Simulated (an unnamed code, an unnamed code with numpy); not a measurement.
# KLiCl2 (invented, alpha-NaFeO2 type): doping and the phonons, part 2 of 2

Wanted: phonon shifts of KLiCl2 (invented, alpha-NaFeO2 type) against carrier density. The cell was relaxed beforehand at this level; its volume lies 1.0 % over that of the starting entry.

unnamed code; DFT PBE, scalar-relativistic, plane waves, PAW.

So far. Step 2 (Tighter thresholds): Little changed from the start: no atom moved by 0.005 Å and no cell edge by 0.1 %. The relaxed cell has a = 4.030, c = 20.580 Å (conventional setting).

### Step 5. Self-consistent run, charge -0.16 e/cell

The input, input.yaml:

```yaml
crystal:
  lattice:
    - [2.0148672464, 1.163284147, 6.8600455834]
    - [-2.0148672464, 1.163284147, 6.8600455834]
    - [0.0, -2.3265682942, 6.8600455833]
  atoms:
    - { symbol: Li, position: [1.0, 0.0, 0.0] }
    - { symbol: K, position: [0.5, 0.5, 0.5] }
    - { symbol: Cl, position: [0.2653089208, 0.2653089208, 0.2653089208] }
    - { symbol: Cl, position: [0.7346910792, 0.7346910792, 0.7346910792] }
total_charge: -0.16
kpoints:
  mp_grid: { grid: [9, 9, 9] }
hamiltonian:
  xc: pbe
scf:
  occupations: { method: fermi_dirac, width: 0.05 }
  n_extra_bands: 10
output:
  forces: true
  stress: true
  eigenvalues: true
  populations: true
```

Run with:

```
dft run input.yaml --threads 4 --pin off --max-ram 8192MiB --backend cpu --events-out ev --progress --plain --runs-dir out
```

Numbers of over 12 decimals in the logs are rounded to 6 here.

The program printed:

```text
[...]
Crystal: 4 atoms, lattice volume = 96.474 Å³
Basis set: ecut = 420 eV, 1901 PW (Γ), FFT grids on a1−a3, a2−a3, a3, exchange–correlation on 54×54×100 points (8 copies of the dense FFT grid, shifted against one another)
Bands: 24, of which v1, the nominal top of the filled ones, is band 13 counted from 1 (12 counted from 0)
Symmetry: 12 space group operations
[...]
k-point 2: bands = [... 9 lower, 0.5224, 0.6510, 1.0575, 1.0942, 7.3469, 8.4079, 9.4445, 10.1142, ... 7 higher]
  k-point 84: bands = [... 9 lower, 0.8697, 0.8791, 0.9850, 1.0377, 7.4595, 8.1367, 8.3503, 9.8999, ... 7 higher]
--- Löwdin populations: 4 sites ---
  site symbol       q [e]
     0     Li      2.3425
     1      K      8.3286
     2     Cl      7.6802
     3     Cl      7.6802
  spilling = 0.004912 (of n_electrons = 26.160000)
[key lines of the parts left out:]
SCF converged after 8 iterations
Free energy (F): -3907.684731 eV
Fermi energy:    7.166650 eV
P = ⅓ Tr σ = 0.2962 GPa (2.962 kbar)
```

Wall time 3.2 s (4 threads of Arm Neoverse V1, shared host); peak memory 0.48 GiB; 12 s of CPU time.

### Step 6. Phonons, charge -0.16 e/cell

Edit input.yaml of step 5 so:

```diff
@@ -19,5 +19,4 @@
 output:
-  forces: true
-  stress: true
   eigenvalues: true
-  populations: true
+phonons:
+  method: dfpt
```

The program printed:

```text
[...]
Crystal: 4 atoms, lattice volume = 96.474 Å³
Basis set: ecut = 420 eV, 1901 PW (Γ), exchange–correlation on 100×100×100 points (8 copies of the dense FFT grid, shifted against one another)
Bands: 24, of which v1, the nominal top of the filled ones, is band 13 counted from 1 (12 counted from 0)
Symmetry: 12 space group operations
k-points: 205 of 729 (irreducible under 2 space group operations, time reversal used)
[...]
k-point 1: bands = [... 9 lower, 0.7926, 0.9476, 1.1305, 1.1529, 6.5906, 8.2166, 9.0529, 10.0189, ... 7 higher]
  k-point 2: bands = [... 9 lower, 0.5223, 0.6509, 1.0574, 1.0941, 7.3469, 8.4080, 9.4444, 10.1141, ... 7 higher]
  k-point 204: bands = [... 9 lower, 0.8696, 0.8790, 0.9849, 1.0376, 7.4595, 8.1367, 8.3502, 9.8999, ... 7 higher]
[...]
ASR residual: 3.972e-5 → 0.000e0 eV/Å²; symmetrization residual: 7.950e-7 eV/Å²
  ASR residual per site (eV/Å²): 1.67e-5 3.97e-5 2.11e-5 2.11e-5
[...]
[key lines of the parts left out:]
SCF converged after 12 iterations
Free energy (F): -3907.684731 eV
Fermi energy:    7.166641 eV
```

Wall time 1.9 min (4 threads); peak memory 1.5 GiB.

### Step 7. Ground state, charge -0.04 e/cell

Edit input.yaml of step 6 so:

```diff
@@ -10,3 +10,3 @@
     - { symbol: Cl, position: [0.7346910792, 0.7346910792, 0.7346910792] }
-total_charge: -0.16
+total_charge: -0.04
 kpoints:
@@ -19,4 +19,5 @@
 output:
+  forces: true
+  stress: true
   eigenvalues: true
-phonons:
-  method: dfpt
+  populations: true
```

The program printed:

```text
[...]
Crystal: 4 atoms, lattice volume = 96.474 Å³
Basis set: ecut = 420 eV, 1901 PW (Γ), FFT grids on a1−a3, a2−a3, a3, exchange–correlation on 54×54×100 points (8 copies of the dense FFT grid, shifted against one another)
Bands: 24, of which v1, the nominal top of the filled ones, is band 13 counted from 1 (12 counted from 0)
Symmetry: 12 space group operations
[...]
k-point 2: bands = [... 9 lower, 0.5698, 0.6962, 1.0916, 1.1363, 7.4538, 8.5027, 9.5191, 10.1807, ... 7 higher]
  k-point 84: bands = [... 9 lower, 0.9123, 0.9235, 1.0267, 1.0794, 7.5693, 8.2341, 8.4280, 9.9531, ... 7 higher]
--- Löwdin populations: 4 sites ---
  site symbol       q [e]
     0     Li      2.3209
     1      K      8.2593
     2     Cl      7.6696
     3     Cl      7.6696
  spilling = 0.004636 (of n_electrons = 26.040000)
[key lines of the parts left out:]
SCF converged after 7 iterations
Free energy (F): -3908.524339 eV
Fermi energy:    6.754912 eV
P = ⅓ Tr σ = 0.0650 GPa (0.650 kbar)
```

Wall time 3 s (4 threads); peak memory 0.47 GiB; 11 s of CPU time.

### Step 8. Phonons, charge -0.04 e/cell

Edit input.yaml of step 7 so:

```diff
@@ -19,5 +19,4 @@
 output:
-  forces: true
-  stress: true
   eigenvalues: true
-  populations: true
+phonons:
+  method: dfpt
```

The program printed:

```text
[...]
Crystal: 4 atoms, lattice volume = 96.474 Å³
Basis set: ecut = 420 eV, 1901 PW (Γ), exchange–correlation on 100×100×100 points (8 copies of the dense FFT grid, shifted against one another)
Bands: 24, of which v1, the nominal top of the filled ones, is band 13 counted from 1 (12 counted from 0)
Symmetry: 12 space group operations
k-points: 205 of 729 (irreducible under 2 space group operations, time reversal used)
[...]
k-point 1: bands = [... 9 lower, 0.8366, 0.9919, 1.1728, 1.1867, 6.6993, 8.3185, 9.1236, 10.0616, ... 7 higher]
  k-point 2: bands = [... 9 lower, 0.5697, 0.6961, 1.0916, 1.1362, 7.4537, 8.5026, 9.5191, 10.1807, ... 7 higher]
  k-point 204: bands = [... 9 lower, 0.9122, 0.9235, 1.0267, 1.0793, 7.5692, 8.2340, 8.4280, 9.9531, ... 7 higher]
[...]
ASR residual: 2.985e-5 → 0.000e0 eV/Å²; symmetrization residual: 8.557e-7 eV/Å²
  ASR residual per site (eV/Å²): 2.98e-5 2.09e-5 5.55e-6 5.55e-6
[...]
[key lines of the parts left out:]
SCF converged after 11 iterations
Free energy (F): -3908.524339 eV
Fermi energy:    6.754806 eV
```

Elapsed: 1.9 min, on 4 threads; peak memory 1.5 GiB; 7.1 min of CPU time.

### Step 9. Ground state, charge 0 e/cell

Edit input.yaml of step 8 so:

```diff
@@ -10,3 +10,2 @@
     - { symbol: Cl, position: [0.7346910792, 0.7346910792, 0.7346910792] }
-total_charge: -0.04
 kpoints:
@@ -19,4 +18,5 @@
 output:
+  forces: true
+  stress: true
   eigenvalues: true
-phonons:
-  method: dfpt
+  populations: true
```

The program printed:

```text
[...]
Crystal: 4 atoms, lattice volume = 96.474 Å³
Basis set: ecut = 420 eV, 1901 PW (Γ), FFT grids on a1−a3, a2−a3, a3, exchange–correlation on 54×54×100 points (8 copies of the dense FFT grid, shifted against one another)
Bands: 23, of which v1, the nominal top of the filled ones, is band 13 counted from 1 (12 counted from 0)
Symmetry: 12 space group operations
[...]
k-point 2: bands = [... 9 lower, 0.5863, 0.7118, 1.1042, 1.1509, 7.4923, 8.5363, 9.5453, 10.2041, ... 6 higher]
  k-point 84: bands = [... 9 lower, 0.9273, 0.9389, 1.0413, 1.0939, 7.6091, 8.2678, 8.4553, 9.9724, ... 6 higher]
--- Löwdin populations: 4 sites ---
  site symbol       q [e]
     0     Li      2.3127
     1      K      8.2363
     2     Cl      7.6661
     3     Cl      7.6661
  spilling = 0.004570 (of n_electrons = 26.000000)
[key lines of the parts left out:]
SCF converged after 6 iterations
Free energy (F): -3908.790109 eV
Fermi energy:    3.921837 eV
P = ⅓ Tr σ = 0.0001 GPa (0.001 kbar)
```

The job ended after 2.6 s (4 threads; peak memory 0.47 GiB; 9.9 s of CPU time).

At this level the gap is 5.19 eV on the k-mesh of the self-consistent run, which can miss the band edges.

### Step 10. Phonons, charge 0 e/cell

Edit input.yaml of step 9 so:

```diff
@@ -18,5 +18,4 @@
 output:
-  forces: true
-  stress: true
   eigenvalues: true
-  populations: true
+phonons:
+  method: dfpt
```

The program printed:

```text
[...]
Crystal: 4 atoms, lattice volume = 96.474 Å³
Basis set: ecut = 420 eV, 1901 PW (Γ), exchange–correlation on 100×100×100 points (8 copies of the dense FFT grid, shifted against one another)
Bands: 23, of which v1, the nominal top of the filled ones, is band 13 counted from 1 (12 counted from 0)
Symmetry: 12 space group operations
k-points: 205 of 729 (irreducible under 2 space group operations, time reversal used)
[...]
k-point 1: bands = [... 9 lower, 0.8519, 1.0073, 1.1876, 1.1992, 6.7385, 8.3541, 9.1488, 10.0774, ... 6 higher]
  k-point 2: bands = [... 9 lower, 0.5863, 0.7118, 1.1042, 1.1509, 7.4923, 8.5363, 9.5453, 10.2041, ... 6 higher]
  k-point 204: bands = [... 9 lower, 0.9273, 0.9389, 1.0413, 1.0939, 7.6091, 8.2678, 8.4553, 9.9724, ... 6 higher]
[...]
ASR residual: 2.959e-5 → 0.000e0 eV/Å²; symmetrization residual: 9.284e-7 eV/Å²
  ASR residual per site (eV/Å²): 7.10e-6 1.74e-5 2.96e-5 2.96e-5
[...]
[key lines of the parts left out:]
SCF converged after 8 iterations
Free energy (F): -3908.790109 eV
Fermi energy:    3.921837 eV
```

Wall time 1.8 min (4 threads); peak memory 1.5 GiB.

### Step 11. Self-consistent run, charge 0.04 e/cell

Edit input.yaml of step 10 so:

```diff
@@ -10,2 +10,3 @@
     - { symbol: Cl, position: [0.7346910792, 0.7346910792, 0.7346910792] }
+total_charge: 0.04
 kpoints:
@@ -18,4 +19,5 @@
 output:
+  forces: true
+  stress: true
   eigenvalues: true
-phonons:
-  method: dfpt
+  populations: true
```

The program printed:

```text
[...]
Crystal: 4 atoms, lattice volume = 96.474 Å³
Basis set: ecut = 420 eV, 1901 PW (Γ), FFT grids on a1−a3, a2−a3, a3, exchange–correlation on 54×54×100 points (8 copies of the dense FFT grid, shifted against one another)
Bands: 23, of which v1, the nominal top of the filled ones, is band 13 counted from 1 (12 counted from 0)
Symmetry: 12 space group operations
[...]
k-point 2: bands = [... 9 lower, 0.5679, 0.6905, 1.0825, 1.1280, 7.5060, 8.5504, 9.5558, 10.2195, ... 6 higher]
  k-point 84: bands = [... 9 lower, 0.9064, 0.9164, 1.0193, 1.0713, 7.6223, 8.2743, 8.4682, 9.9904, ... 6 higher]
--- Löwdin populations: 4 sites ---
  site symbol       q [e]
     0     Li      2.3110
     1      K      8.2340
     2     Cl      7.6496
     3     Cl      7.6496
  spilling = 0.004461 (of n_electrons = 25.960000)
[key lines of the parts left out:]
SCF converged after 6 iterations
Free energy (F): -3908.843617 eV
Fermi energy:    1.275116 eV
P = ⅓ Tr σ = 0.2081 GPa (2.081 kbar)
```

Run time: 2.7 s. Hardware: 4 threads; peak memory 0.47 GiB; 10 s of CPU time.

### Step 12. Phonons, charge 0.04 e/cell

Edit input.yaml of step 11 so:

```diff
@@ -19,5 +19,4 @@
 output:
-  forces: true
-  stress: true
   eigenvalues: true
-  populations: true
+phonons:
+  method: dfpt
```

The program printed:

```text
[...]
Crystal: 4 atoms, lattice volume = 96.474 Å³
Basis set: ecut = 420 eV, 1901 PW (Γ), exchange–correlation on 100×100×100 points (8 copies of the dense FFT grid, shifted against one another)
Bands: 23, of which v1, the nominal top of the filled ones, is band 13 counted from 1 (12 counted from 0)
Symmetry: 12 space group operations
k-points: 205 of 729 (irreducible under 2 space group operations, time reversal used)
[...]
k-point 1: bands = [... 9 lower, 0.8298, 0.9855, 1.1643, 1.1768, 6.7526, 8.3641, 9.1626, 10.0959, ... 6 higher]
  k-point 2: bands = [... 9 lower, 0.5678, 0.6904, 1.0824, 1.1279, 7.5060, 8.5504, 9.5557, 10.2195, ... 6 higher]
  k-point 204: bands = [... 9 lower, 0.9064, 0.9163, 1.0192, 1.0712, 7.6223, 8.2742, 8.4682, 9.9905, ... 6 higher]
[...]
ASR residual: 4.671e-5 → 0.000e0 eV/Å²; symmetrization residual: 8.703e-7 eV/Å²
  ASR residual per site (eV/Å²): 2.22e-5 1.68e-5 4.67e-5 4.67e-5
[...]
[key lines of the parts left out:]
SCF converged after 9 iterations
Free energy (F): -3908.843617 eV
Fermi energy:    1.275027 eV
```

The job ended after 1.8 min (4 threads; peak memory 1.5 GiB).

### Step 13. Ground state, charge 0.16 e/cell

Edit input.yaml of step 12 so:

```diff
@@ -10,3 +10,3 @@
     - { symbol: Cl, position: [0.7346910792, 0.7346910792, 0.7346910792] }
-total_charge: 0.04
+total_charge: 0.16
 kpoints:
@@ -19,4 +19,5 @@
 output:
+  forces: true
+  stress: true
   eigenvalues: true
-phonons:
-  method: dfpt
+  populations: true
```

The program printed:

```text
[...]
Crystal: 4 atoms, lattice volume = 96.474 Å³
Basis set: ecut = 420 eV, 1901 PW (Γ), FFT grids on a1−a3, a2−a3, a3, exchange–correlation on 54×54×100 points (8 copies of the dense FFT grid, shifted against one another)
Bands: 23, of which v1, the nominal top of the filled ones, is band 13 counted from 1 (12 counted from 0)
Symmetry: 12 space group operations
[...]
k-point 2: bands = [... 9 lower, 0.5113, 0.6256, 1.0160, 1.0582, 7.5471, 8.5926, 9.5874, 10.2650, ... 6 higher]
  k-point 84: bands = [... 9 lower, 0.8427, 0.8479, 0.9521, 1.0025, 7.6620, 8.2933, 8.5076, 10.0434, ... 6 higher]
--- Löwdin populations: 4 sites ---
  site symbol       q [e]
     0     Li      2.3058
     1      K      8.2271
     2     Cl      7.6000
     3     Cl      7.6000
  spilling = 0.004142 (of n_electrons = 25.840000)
[key lines of the parts left out:]
SCF converged after 6 iterations
Free energy (F): -3908.986973 eV
Fermi energy:    1.129773 eV
P = ⅓ Tr σ = 0.8401 GPa (8.401 kbar)
```

Elapsed: 2.8 s, on 4 threads; peak memory 0.47 GiB.

### Step 14. Phonons, charge 0.16 e/cell

Edit input.yaml of step 13 so:

```diff
@@ -19,5 +19,4 @@
 output:
-  forces: true
-  stress: true
   eigenvalues: true
-  populations: true
+phonons:
+  method: dfpt
```

The program printed:

```text
[...]
Crystal: 4 atoms, lattice volume = 96.474 Å³
Basis set: ecut = 420 eV, 1901 PW (Γ), exchange–correlation on 100×100×100 points (8 copies of the dense FFT grid, shifted against one another)
Bands: 23, of which v1, the nominal top of the filled ones, is band 13 counted from 1 (12 counted from 0)
Symmetry: 12 space group operations
k-points: 205 of 729 (irreducible under 2 space group operations, time reversal used)
[...]
k-point 1: bands = [... 9 lower, 0.7630, 0.9194, 1.0936, 1.1083, 6.7949, 8.3942, 9.2042, 10.1511, ... 6 higher]
  k-point 2: bands = [... 9 lower, 0.5113, 0.6257, 1.0160, 1.0582, 7.5470, 8.5926, 9.5874, 10.2649, ... 6 higher]
  k-point 204: bands = [... 9 lower, 0.8427, 0.8479, 0.9521, 1.0025, 7.6619, 8.2933, 8.5076, 10.0434, ... 6 higher]
[...]
ASR residual: 3.507e-5 → 0.000e0 eV/Å²; symmetrization residual: 1.089e-6 eV/Å²
  ASR residual per site (eV/Å²): 2.86e-5 7.93e-6 3.51e-5 3.51e-5
[...]
[key lines of the parts left out:]
SCF converged after 9 iterations
Free energy (F): -3908.986973 eV
Fermi energy:    1.129779 eV
```

Elapsed: 1.9 min, on 4 threads; peak memory 1.5 GiB; 7.2 min of CPU time.

### Step 15. Self-consistent run, charge 0.4 e/cell

Edit input.yaml of step 14 so:

```diff
@@ -10,3 +10,3 @@
     - { symbol: Cl, position: [0.7346910792, 0.7346910792, 0.7346910792] }
-total_charge: 0.16
+total_charge: 0.4
 kpoints:
@@ -19,4 +19,5 @@
 output:
+  forces: true
+  stress: true
   eigenvalues: true
-phonons:
-  method: dfpt
+  populations: true
```

The program printed:

```text
[...]
Crystal: 4 atoms, lattice volume = 96.474 Å³
Basis set: ecut = 420 eV, 1901 PW (Γ), FFT grids on a1−a3, a2−a3, a3, exchange–correlation on 54×54×100 points (8 copies of the dense FFT grid, shifted against one another)
Bands: 23, of which v1, the nominal top of the filled ones, is band 13 counted from 1 (12 counted from 0)
Symmetry: 12 space group operations
[...]
k-point 2: bands = [... 9 lower, 0.3944, 0.4929, 0.8779, 0.9158, 7.6282, 8.6759, 9.6517, 10.3249, ... 6 higher]
  k-point 84: bands = [... 9 lower, 0.7079, 0.7117, 0.8145, 0.8618, 7.7414, 8.3304, 8.5878, 10.1423, ... 6 higher]
--- Löwdin populations: 4 sites ---
  site symbol       q [e]
     0     Li      2.2955
     1      K      8.2137
     2     Cl      7.5000
     3     Cl      7.5000
  spilling = 0.003548 (of n_electrons = 25.600000)
[key lines of the parts left out:]
SCF converged after 7 iterations
Free energy (F): -3909.233538 eV
Fermi energy:    0.931589 eV
P = ⅓ Tr σ = 2.0969 GPa (20.969 kbar)
```

It took 3.1 s on 4 threads; peak memory 0.47 GiB; 11 s of CPU time.

### Step 16. Phonons, charge 0.4 e/cell

Edit input.yaml of step 15 so:

```diff
@@ -19,5 +19,4 @@
 output:
-  forces: true
-  stress: true
   eigenvalues: true
-  populations: true
+phonons:
+  method: dfpt
```

The program printed:

```text
[...]
Crystal: 4 atoms, lattice volume = 96.474 Å³
Basis set: ecut = 420 eV, 1901 PW (Γ), exchange–correlation on 100×100×100 points (8 copies of the dense FFT grid, shifted against one another)
Bands: 23, of which v1, the nominal top of the filled ones, is band 13 counted from 1 (12 counted from 0)
Symmetry: 12 space group operations
k-points: 205 of 729 (irreducible under 2 space group operations, time reversal used)
[...]
k-point 1: bands = [... 9 lower, 0.6261, 0.7837, 0.9492, 0.9662, 6.8791, 8.4539, 9.2884, 10.2595, ... 6 higher]
  k-point 2: bands = [... 9 lower, 0.3943, 0.4928, 0.8778, 0.9157, 7.6282, 8.6759, 9.6517, 10.3249, ... 6 higher]
  k-point 204: bands = [... 9 lower, 0.7078, 0.7116, 0.8145, 0.8617, 7.7414, 8.3304, 8.5878, 10.1423, ... 6 higher]
[...]
ASR residual: 4.126e-5 → 0.000e0 eV/Å²; symmetrization residual: 1.311e-6 eV/Å²
  ASR residual per site (eV/Å²): 4.35e-6 1.56e-6 4.13e-5 4.13e-5
[...]
[key lines of the parts left out:]
SCF converged after 10 iterations
Free energy (F): -3909.233538 eV
Fermi energy:    0.931548 eV
```

The job ended after 1.9 min (4 threads; peak memory 1.5 GiB; 7.3 min of CPU time).

### Step 17. The series

This step: DFT PBE, scalar-relativistic, plane waves, PAW (unnamed code with numpy post-processing).

At the cell of the ground state; adiabatic phonons, no LO-TO term. Series, by row:

```tsv
cell charge x on a uniform background (positive: holes) (e/cell)	carriers (cm^-3)	pressure change (GPa)	gap between the band sets (eV)	Fermi level - valence top (eV)	largest force component (eV/Å)	highest Γ mode (cm⁻¹)	lowest optical Γ mode (cm⁻¹)	lowest mode off Γ (cm⁻¹)
-0.4	4.15e21	0.719	4.977	6.327	0.3182	228.2	25.9	-
-0.16	1.66e21	0.296	5.089	5.98	0.1034	257.4	39.8	-
-0.04	4.15e20	0.065	5.165	5.535	0.022	270.3	43	-
0	0	0	5.192	-	1.00e-4	274.2	43.2	-
0.04	4.15e20	0.208	5.23	0.065	0.0241	239.6	39.7	-
0.16	1.66e21	0.84	5.343	-0.0112	0.0963	192.2	34.8	-
0.4	4.15e21	2.097	5.574	-0.0662	0.2406	165.4	45	-
```

Frequency against cell charge x on a uniform background (positive: holes):

```tsv
cell charge x on a uniform background (positive: holes) (e/cell)	highest Γ mode (cm⁻¹)	lowest optical Γ mode (cm⁻¹)
-0.400	228	25.9
-0.160	257	39.8
-0.040	270	43
0.000	274	43.2
0.040	240	39.7
0.160	192	34.8
0.400	165	45
```

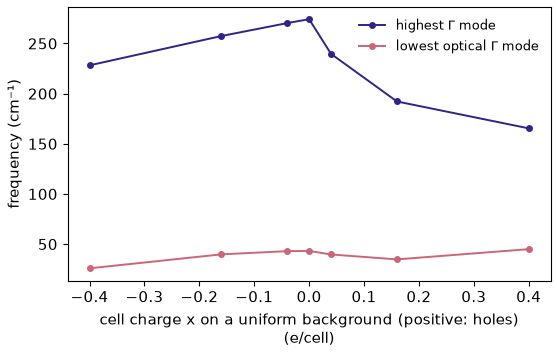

Frequency, plotted against cell charge x on a uniform background (positive: holes).

### Step 18. Summary of results

```json
{"cell charge x on a uniform background (positive: holes) (e/cell), first and last": "-0.4 and 0.4", "pressure change (GPa), first and last": "0.719 and 2.097", "gap between the band sets (eV), first and last": "4.977 and 5.574", "Fermi level - valence top (eV), first and last": "6.327 and -0.0662", "largest force component (eV/Å), first and last": "0.3182 and 0.2406", "highest Γ mode (cm⁻¹), first and last": "228.2 and 165.4", "lowest optical Γ mode (cm⁻¹), first and last": "25.9 and 45"}
```

In words: With electrons at 4.2e21 cm⁻³ the highest zone-centre frequency falls by 16.8 %. With holes at 4.2e21 cm⁻³ the highest zone-centre frequency falls by 39.7 %. The highest zone-centre frequency goes from 274 to 165 cm⁻¹ at the last point. Frequencies are ranked by size, not followed by pattern, so where modes cross a single mode can soften far more than these figures show. In the members of the series only the zone centre was solved for the phonons. The ions stay at the places of the neutral crystal. The added charge is neutralised by a uniform background, so no dopant atoms are present, and the pressure of such a cell depends on that convention. The structure was built on a prototype and is not known to exist; its stability against other structures was not tested.

[Launcher and loader lines and one remark on files are left out of these logs.]

[Logs are printed without paths, hosts, clocks, repeated set-up lines and the standing remarks that a program may print on its own settings, such as how far it seeks lower states.]

[Hosts, paths, dates, database ids (printed as entryN), source tags and the programs' standing remarks are cut or masked in the printed files.]
